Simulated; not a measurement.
# (PbS)1(AgBr)3 [001] superlattice, started as rocksalt type: phonon inputs changed

Wanted: the effect of changed and faulty phonon settings on (PbS)1(AgBr)3 [001] superlattice, started as rocksalt type.

Calculated with an electronic-structure code; DFT LDA, scalar-relativistic, plane waves, PAW.

The structure was built from a prototype and need not be the compound's stable phase.

## Step 1: The structure

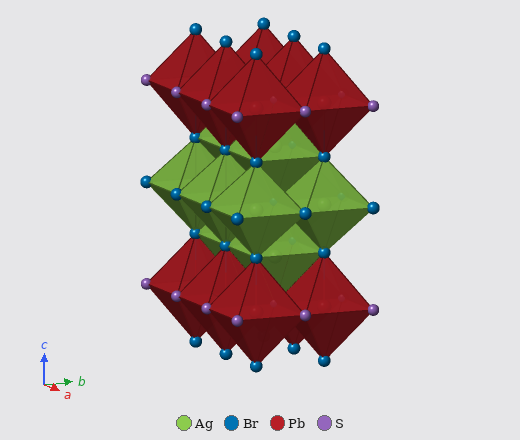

Start, viewed slightly off an axis; silver green, bromine blue, lead red, sulfur purple. 2×1×1 cells are drawn. Some periodic images of atoms are drawn too.

Structure file:

```cif
data_structure
_symmetry_space_group_name_H-M 'P4/mmm'
_symmetry_Int_Tables_number 123
_cell_length_a 4.0223
_cell_length_b 4.0223
_cell_length_c 11.2082
_cell_angle_alpha 90.000
_cell_angle_beta 90.000
_cell_angle_gamma 90.000
_cell_volume 181.34
loop_
_atom_site_label
_atom_site_type_symbol
_atom_site_symmetry_multiplicity
_atom_site_Wyckoff_symbol
_atom_site_fract_x
_atom_site_fract_y
_atom_site_fract_z
_atom_site_occupancy
Ag1 Ag 2 h 0.50000 0.50000 0.22954 1
Ag2 Ag 1 b 0.00000 0.00000 0.50000 1
Br1 Br 2 g 0.00000 0.00000 0.26492 1
Br2 Br 1 d 0.50000 0.50000 0.50000 1
Pb1 Pb 1 a 0.00000 0.00000 0.00000 1
S1 S 1 c 0.50000 0.50000 0.00000 1
```

## Step 2: Zone-centre response

The cell comes from relaxations at this level that are not shown. The zone centre is the only wavevector solved here; it holds the modes that light can see, as far as symmetry allows. No field response is asked, since the mesh shows no gap.

Input file input.yaml:

```yaml
crystal:
  lattice:
    - [2.8442231338, 2.8442231338, 0.0]
    - [-2.8442231338, 2.8442231338, 0.0]
    - [0.0, 0.0, 11.2082140697]
  atoms:
    - { symbol: Ag, position: [0.5, 0.5, 0.2295367755] }
    - { symbol: Ag, position: [0.0, 0.0, 0.5] }
    - { symbol: Ag, position: [0.5, 0.5, 0.7704632245] }
    - { symbol: Br, position: [1.0, 0.0, 0.2649150142] }
    - { symbol: Br, position: [0.5, 0.5, 0.5] }
    - { symbol: Br, position: [1.0, 0.0, 0.7350849858] }
    - { symbol: Pb, position: [0.0, 0.0, 0.0] }
    - { symbol: S, position: [0.5, 0.5, 0.0] }
kpoints:
  mp_grid: { grid: [8, 8, 4] }
hamiltonian:
  xc: lda
scf:
  occupations: { method: methfessel_paxton, width: 0.15 }
output:
  eigenvalues: true
phonons:
  method: dfpt
```

Run with:

```sh
$ dft run input.yaml --threads 8 --pin off --max-ram 14336MiB --backend cpu --events-out ev --progress --plain --runs-dir out
```

Numbers of over 12 decimals in the logs are rounded to 6 here.

The program printed:

```text
zone centre: on kpoints.mp_grid the ground state, and the responses unless they are solved on pairs of k-points, stand on 63 of the mesh's 256 k-points, reduced under 4 symmetry operations, with k and −k counted as one. Each operation leaves every solved displacement unchanged or reverses it
Engine: dft, x86_64-unknown-linux-gnu
Pseudopotentials: kind: paw
Pseudopotential: Ag, paw, valence charge 19, recommended cutoff 420 eV (normal), Ag.paw
Pseudopotential: Br, paw, valence charge 7, recommended cutoff 420 eV (normal), Br.paw
Pseudopotential: Pb, paw, valence charge 14, recommended cutoff 420 eV (normal), Pb.paw
Pseudopotential: S, paw, valence charge 6, recommended cutoff 420 eV (normal), S.paw
Functional definition: SPW92
  exchange = slater_x
  correlation = pw_c
Crystal: 8 atoms, lattice volume = 181.340 Å³
Basis set: ecut = 420 eV, 3541 PW (Γ), exchange–correlation on 54×54×150 points (8 copies of the dense FFT grid, shifted against one another)
Bands: 59, of which v1, the nominal top of the filled ones, is band 49 counted from 1 (48 counted from 0)
Symmetry: 16 space group operations
k-points: 63 of 256 (irreducible under 4 space group operations, time reversal used)
Non-local potential: Ag, projectors of the file, l = 0: 3, l = 1: 2, l = 2: 2, l = 3: 1
Non-local potential: Br, projectors of the file, l = 0: 2, l = 1: 2, l = 2: 2
Non-local potential: Pb, projectors of the file, l = 0: 2, l = 1: 2, l = 2: 2, l = 3: 2
Non-local potential: S, projectors of the file, l = 0: 2, l = 1: 2, l = 2: 2
PAW form: soft (Blöchl's): semilocal exchange-correlation on the pseudo side does not see the compensation charge
PAW frozen core: Ag, regenerated for the run's functional, and the local potential with it (the file was generated under x = pbe(κ = 0.804, μ = 0.219515), c = pbe(β = 0.066725))
PAW frozen core: Br, regenerated for the run's functional, and the local potential with it (the file was generated under x = pbe(κ = 0.804, μ = 0.219515), c = pbe(β = 0.066725))
PAW frozen core: Pb, regenerated for the run's functional, and the local potential with it (the file was generated under x = pbe(κ = 0.804, μ = 0.219515), c = pbe(β = 0.066725))
PAW frozen core: S, regenerated for the run's functional, and the local potential with it (the file was generated under x = pbe(κ = 0.804, μ = 0.219515), c = pbe(β = 0.066725))
PAW one-centre angular grid: Ag, 590 points (default); XC on 64 Gauss nodes
PAW one-centre angular grid: Br, 110 points (default); XC on 64 Gauss nodes
PAW one-centre angular grid: Pb, 590 points (default); XC on 64 Gauss nodes
PAW one-centre angular grid: S, 110 points (default); XC on 64 Gauss nodes
Initial density: superposition of atomic densities (neutral atoms: chi_scale 0, normalization atom), corrected by the library's trained network
Initial wavefunctions: pseudopotential atomic-orbital guess
Functional: x = slater, c = lda
SCF iter   1: F=—  HF=-42930.325329 eV  |F-HF|=—  |Δ(HF+E_count)|=         —  Δρ=8.70e-3  dr2=1.28e-1  ethr=1.77e-3  ⟨swp⟩=7.9  Hψ=15572  notcnv=0  defer=1
preconditioner: auto → Resta (q_TF=auto, 2.462 Å⁻¹)  ε∞=5.9  [insulator: Δε(μ)=0.284 eV  Ē_g=10.754 eV  σ=0.150 eV  W_gap=0.52  n_scr=48 (ndim 8)  ℏωp=23.7 eV  f_vac=0.007  D(μ)=0.13/eV (n_scr^D=0)  ε∞_Penn≈5.9]
SCF iter   2: F=—  HF=-42930.295449 eV  |F-HF|=—  |Δ(HF+E_count)|=   2.99e-2  S|Δr|=    0.00e0  Δρ=3.32e-3  dr2=1.39e-2  ethr=1.30e-4  ⟨swp⟩=2.0  Hψ=6061  notcnv=0  defer=1
SCF iter   3: F=—  HF=-42930.291822 eV  |F-HF|=—  |Δ(HF+E_count)|=   3.63e-3  S|Δr|=    0.00e0  Δρ=1.43e-3  dr2=2.92e-3  ethr=1.42e-5  ⟨swp⟩=1.9  Hψ=3936  notcnv=0  defer=1
SCF iter   4: F=—  HF=-42930.291006 eV  |F-HF|=—  |Δ(HF+E_count)|=   8.15e-4  S|Δr|=    0.00e0  Δρ=2.10e-4  dr2=7.97e-5  ethr=2.98e-6  ⟨swp⟩=2.1  Hψ=5281  notcnv=0  defer=1
SCF iter   5: F=—  HF=-42930.291020 eV  |F-HF|=—  |Δ(HF+E_count)|=   1.42e-5  S|Δr|=    0.00e0  Δρ=6.89e-5  dr2=1.19e-5  ethr=8.13e-8  ⟨swp⟩=2.0  Hψ=5432  notcnv=0  defer=1
SCF iter   6: F=—  HF=-42930.291021 eV  |F-HF|=—  |Δ(HF+E_count)|=   8.31e-7  S|Δr|=    0.00e0  Δρ=2.58e-5  dr2=1.43e-6  ethr=1.22e-8  ⟨swp⟩=2.0  Hψ=5989  notcnv=0  defer=1
SCF iter   7: F=—  HF=-42930.291045 eV  |F-HF|=—  |Δ(HF+E_count)|=   2.36e-5  S|Δr|=    0.00e0  Δρ=1.15e-5  dr2=2.20e-7  ethr=1.46e-9  ⟨swp⟩=2.0  Hψ=6388  notcnv=0  defer=1
SCF iter   8: F=—  HF=-42930.291045 eV  |F-HF|=—  |Δ(HF+E_count)|=   4.61e-8  S|Δr|=    0.00e0  Δρ=2.55e-6  dr2=1.44e-8  ethr=2.24e-10  ⟨swp⟩=2.0  Hψ=5997  notcnv=0  defer=1
SCF iter   9: F=—  HF=-42930.291045 eV  |F-HF|=—  |Δ(HF+E_count)|=   1.70e-9  S|Δr|=    0.00e0  Δρ=6.68e-7  dr2=9.45e-10  ethr=1.47e-11  ⟨swp⟩=2.0  Hψ=5998  notcnv=0  defer=1
SCF iter  10: F=—  HF=-42930.291045 eV  |F-HF|=—  |Δ(HF+E_count)|=  7.28e-11  S|Δr|=    0.00e0  Δρ=1.50e-7  dr2=6.58e-11  ethr=1.00e-12  ⟨swp⟩=2.0  Hψ=5302  notcnv=0  defer=1
SCF iter  11: F=-42930.291045 eV  HF=-42930.291045 eV  |F-HF|=7.28e-12  |Δ(HF+E_count)|=  7.28e-12  S|Δr|=    0.00e0  Δρ=6.00e-8  dr2=9.52e-12  ethr=1.00e-12  ⟨swp⟩=13.0  Hψ=21749  notcnv=0
SCF 1 converged in 11 iterations: F = -42930.291045 eV  dr2 = 9.52e-12
  greatest PAW one-centre occupation: 1.002 electrons in one spin orbital (limit 2), on the Ag atom at site 2 (counted from 0), in its partial waves of l = 0
DFPT response loops at Γ: preconditioner auto → Kerker (q_TF=auto, 2.462 Å⁻¹) (partly filled bands, converged f_vac=0.005); β = 1.00, the filter's whole step (`scf.mixing.beta` (0.50) is not read by the response loops under this deck's `scf.mixing.preconditioner`; to damp them name `kerker` or `kerker_dos`, under which they read `scf.mixing.beta`, and type it under 1.00, their step now; both keys bind the ground state too); Broyden in place of MSR1
SCF converged after 11 iterations
Stability not checked: this state was not tested for a lower state beside it, because cold or Methfessel-Paxton smearing, or corrected tetrahedra, fill the levels in a way that the test cannot read (fill_not_monotonic; see scf.lower_state_search)
Free energy (F): -42930.291045 eV
Harris-Foulkes:  -42930.291045 eV  (|F-HF|=7.28e-12)
Internal energy: -42930.291027 eV  (E = F + TS)
E sigma→0 (E₀):  -42930.291040 eV
Entropy (-TS):   -0.000018 eV (-0.002 meV/atom)
Fermi energy:    9.616712 eV
--- Per-component energies (eV) ---
  E_band       = -1093.250204
  E_kinetic    = 2384.558642
  E_local      = -11097.881350  (includes V_loc(G=0)·N_el)
  E_nonlocal   = 868.208332
  E_hartree    = 4807.759279
  E_xc         = -1647.698498
  E_vxc        = -1236.498200  (∫ρ·V_xc dr)
  E_paw        = -28470.939815  (= ΣΔE_a)
  E_vpaw       = -1627.156774  (= ΣTr[D̂ρ^β])
  E_aug_tail   = 0.000845  (compensation charges beyond the density's cutoff)
  E_ewald      = -9777.167902
  E_core_change = 2.869440  (= ΣΔE_core)
  E_smearing   = -0.000018  (= −TS)
  E_closure    = -0.000000  (closes the sum)
  Σ components = -42930.291045   (vs F -42930.291045, Δ=0.00e0)
--- Band table (eV; the first three rows and the last of 63) ---
  k-point 0: bands = [... 45 lower, 7.1721, 7.1721, 7.1812, 7.4875, 9.5265, 11.6435, 11.8854, 12.7672, ... 6 higher]
  k-point 1: bands = [... 45 lower, 6.9997, 7.2147, 7.2147, 7.4594, 9.8790, 10.9292, 11.7381, 13.3246, ... 6 higher]
  k-point 2: bands = [... 45 lower, 6.8824, 7.2487, 7.2487, 7.4419, 10.5939, 10.6352, 10.8700, 13.9658, ... 6 higher]
  k-point 62: bands = [... 45 lower, 6.6710, 6.7842, 6.8892, 7.2709, 10.7330, 11.0950, 11.2342, 14.2207, ... 6 higher]
--- Phonons (Γ-DFPT): 12 representative perturbations + reference, on 63 of 256 k-points (Σ response iterations 41) ---
  k mesh reduced under 4 symmetry operations, with k and −k counted as one. Each operation leaves every solved displacement unchanged or reverses it
  ASR residual: 5.695e-5 → 0.000e0 eV/Å²; symmetrization residual: 8.362e-6 eV/Å²
  ASR residual per site (eV/Å²): 2.47e-5 8.85e-6 2.47e-5 5.69e-5 3.72e-5 5.69e-5 8.25e-6 4.34e-5
  Γ frequencies (cm⁻¹): 0.00 0.00 0.00 12.12 19.69 19.69 28.47 28.47 29.69 29.69 63.82 67.58 67.58 77.96 81.37 81.37 101.12 101.12 110.26 127.72 127.72 152.59 167.40 207.70
  non-analytic LO–TO correction: not included (Born effective charges unavailable; polar crystals: no LO–TO splitting at Γ)
```

Wall time 67 s (8 threads of Intel Xeon 6975P-C (Granite Rapids), shared host); peak memory 2.4 GiB; 8 min of CPU time.

The column dr2 measures how far the density is from self-consistency, as an energy; F and HF (Harris–Foulkes) agree once it is small.

Numbers from this step:

```
volume per atom                                         : 22.67 Å³
gap on the k-mesh                                       : 0 eV
sum-rule residual before enforcement                    : 5.69e-5 eV/Å²
point group                                             : 4/mmm
highest optical mode at the zone centre (no LO-TO term) : 207.7 cm⁻¹
lowest optical zone-centre mode                         : 12.12 cm⁻¹
```

Patterns of degenerate modes are one choice out of their space. Modes at Γ, with each element's share of the kinetic energy:

| mode | frequency (cm⁻¹) | symmetry | Ag % | Br % | Pb % | S % |
| --- | --- | --- | --- | --- | --- | --- |
| 1 | 0.0 | acoustic | 40 | 30 | 26 | 4 |
| 2 | 0.0 | acoustic | 40 | 30 | 26 | 4 |
| 3 | 0.0 | acoustic | 40 | 30 | 26 | 4 |
| 4 | 12.1 | A2u | 65 | 28 | 3 | 3 |
| 5 | 19.7 | Eu | 29 | 8 | 55 | 8 |
| 6 | 19.7 | Eu | 29 | 8 | 55 | 8 |
| 7 | 28.5 | Eg | 72 | 28 | 0 | 0 |
| 8 | 28.5 | Eg | 72 | 28 | 0 | 0 |
| 9 | 29.7 | Eu | 74 | 20 | 6 | 1 |
| 10 | 29.7 | Eu | 74 | 20 | 6 | 1 |
| 11 | 63.8 | A2u | 6 | 57 | 37 | 0 |
| 12 | 67.6 | Eu | 37 | 56 | 3 | 5 |
| 13 | 67.6 | Eu | 37 | 56 | 3 | 5 |
| 14 | 78.0 | A1g | 100 | 0 | 0 | 0 |
| 15 | 81.4 | Eg | 28 | 72 | 0 | 0 |
| 16 | 81.4 | Eg | 28 | 72 | 0 | 0 |
| 17 | 101.1 | Eu | 17 | 79 | 0 | 3 |
| 18 | 101.1 | Eu | 17 | 79 | 0 | 3 |
| 19 | 110.3 | A2u | 51 | 19 | 29 | 0 |
| 20 | 127.7 | Eu | 3 | 7 | 10 | 80 |
| 21 | 127.7 | Eu | 3 | 7 | 10 | 80 |
| 22 | 152.6 | A1g | 0 | 100 | 0 | 0 |
| 23 | 167.4 | A2u | 29 | 62 | 5 | 3 |
| 24 | 207.7 | A2u | 8 | 3 | 0 | 89 |

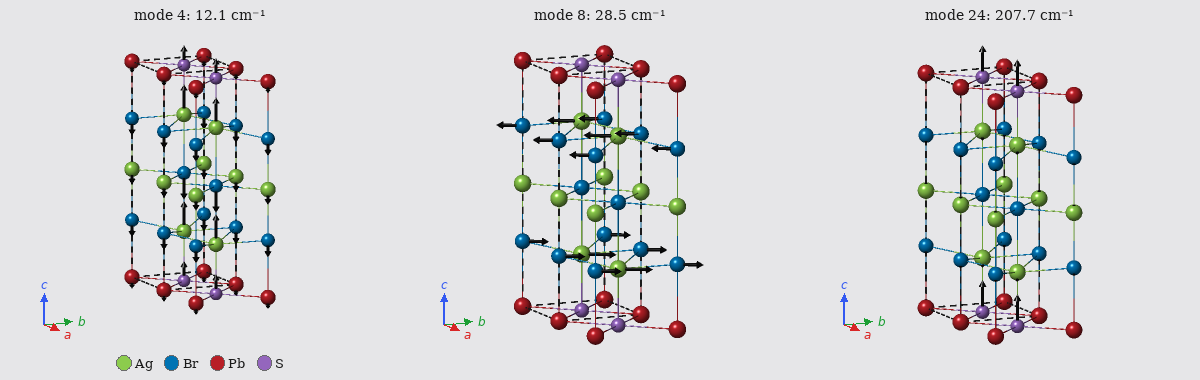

Displacement patterns of modes 4, 8 and 24 at Γ; arrows are exaggerated. 2×1×1 cells are drawn. Some periodic images of atoms are drawn too.

Before it was imposed, the acoustic sum rule was missed by 5.7e-5 eV/Å². Small misses are needed for a sound result but don't prove that mesh and cutoff are converged. The lowest optical mode is real, 12.1 cm⁻¹.

## Step 3: Test: a key typed from memory

The change under test: a key typed from memory. Against the base run the input also has a cap on SCF iterations.

input.yaml, as its differences from that of step 2:

```diff
@@ -20,2 +20,3 @@
   occupations: { method: methfessel_paxton, width: 0.15 }
+  max_iter: 70
 output:
@@ -24 +25,2 @@
   method: dfpt
+  nq: [2, 2, 2]
```

The program printed:

```text
Error: YAML parse error: error: line 26 column 3: unknown field `nq`, expected one of method, supercell, amplitude, qpath, qmesh, interpolated_qmesh, qpoints, eigenvectors, temperatures, dr2_threshold, exx_dynamical_matrix_threshold, symmetry_images, mixed_precision, dielectric, raman, dynamical_quadrupoles, non_analytic_term, field_mesh, carrier_screening, isolated, response_accuracy, lo_to_directions, rigid_motions [...]
  --> <input>:26:3
   |
24 | phonons:
25 |   method: dfpt
26 |   nq: [2, 2, 2]
   |   ^ unknown field `nq`, expected one of method, supercell, amplitude, qpath, qmesh, interpolated_qmesh, qpoints, eigenvectors, temperatures, dr2_threshold, exx_dynamical_matrix_threshold, symmetry_images, mixed_precision, dielectric, raman, dynamical_quadrupoles, non_analytic_term, field_mesh, carrier_screening, isolated, response_accuracy, lo_to_directions, rigid_motions, displaced_sites, displacement_patterns, masses, electron_phonon_deformation_potentials, third_order, lattice_thermal_conductivity, electrical_resistivity, superconductivity, electron_phonon_force_constants, electron_occupations, carrier_mobility, self_consistent, thermal_expansion, commensurate_couplings
```

Elapsed: 0.83 s, on 8 threads; peak memory 0.03 GiB.

The input was rejected at the start.

The program's message: “Error: YAML parse error: error: line 26 column 3: unknown field `nq`, expected one of method, supercell, amplitude, qpath, qmesh, interpolated_qmesh, qpoints, eigenvectors, temperatures, dr2_threshold …”

A key was misspelt on purpose.

(Part 1 of 2 ends here.)

[Logs are printed without paths, hosts, clocks, repeated set-up lines and the standing remarks that a program may print on its own settings, such as how far it seeks lower states.]

[Hosts, paths, dates, database ids (printed as entryN), source tags and the programs' standing remarks are cut or masked in the printed files.]
